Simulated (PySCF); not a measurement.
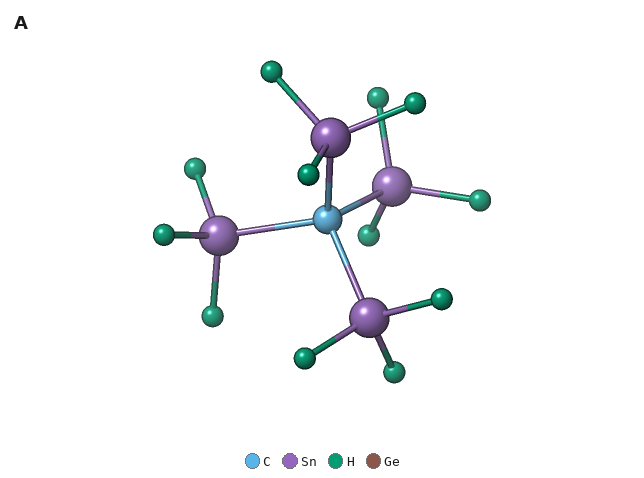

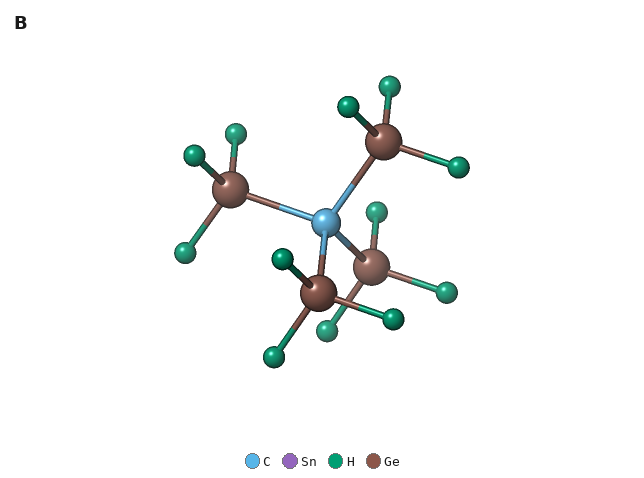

Two related species, optimised with PBE0-D3(BJ)/def2-SVP; properties computed with PySCF 2.14.0. Both: charge 0, singlet.

Question. Identify both.

Answer. A is C(SnH3)4, B is C(GeH3)4.

Compare them. With PBE0/def2-SVPD, core potentials on Sn: HOMO–LUMO gap (eV), HOMO energy (Kohn–Sham orbital) (eV), lowest vertical singlet excitation (eV), mean static polarisability (bohr³).

| quantity | A | B |
| --- | --- | --- |
| HOMO–LUMO gap (eV) | 7.04 | 8.21 |
| HOMO energy (Kohn–Sham orbital) (eV) | −7.91 | −8.42 |
| lowest vertical singlet excitation (eV) | 5.96 | 7.10 |
| mean static polarisability (bohr³) | 179.0 | 137.2 |

Each is one conformer, and no frequency run is at hand to confirm it as a minimum.

Timing: 4 timed runs behind this (inputs of 17 atoms) took 4.8 to 21 min of wall time each, on one thread of Intel Xeon at 2.5 GHz. The hosts were shared with other jobs, which can slow a run.
